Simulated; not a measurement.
# The MXene Ti₃C₂Cl₂: bands and energy distribution curves

The MXene sheet Ti₃C₂Cl₂, relaxed in the plane (a = 3.190 Å in the plane). On the left, the states along lines of the zone; on the right, cuts at fixed wave vector, each scaled to its own maximum. Taken from a PBE calculation by the program (a plane-wave cutoff of 420 eV and 12 × 12 × 1 k-points). Zero is the Fermi level.

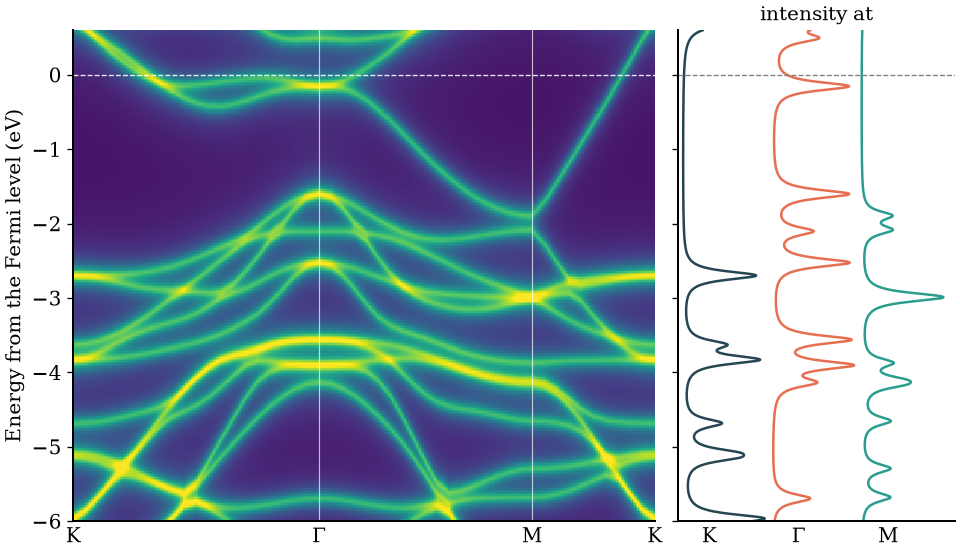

Bands cross the Fermi level on this path, so the sheet is a metal in this calculation. Read downwards, the filled peaks at M begin at −1.90, −2.08, −2.99 and −3.87 eV.

For this picture levels are drawn 140 meV wide (full width at half height), and joined by number between the computed points, so a crossing can look like a narrow gap; bright means much weight. The map holds no matrix elements and no lifetime beyond the drawn width, so a measured spectrum would differ in brightness. Photoemission itself sees only the part below zero. The run ended without moments. A functional of this kind can miss a magnetic order and the gap that comes with it. Spin–orbit coupling is left out.

The run (SCF, states at listed k-points, fields at the nuclei and DOS, PBE, spin-polarised, Ti3C2Cl2, 7 atoms, k-mesh 12×12×1, cutoff 420 eV) took 17 s on 4 threads of Arm Neoverse V1, shared host.
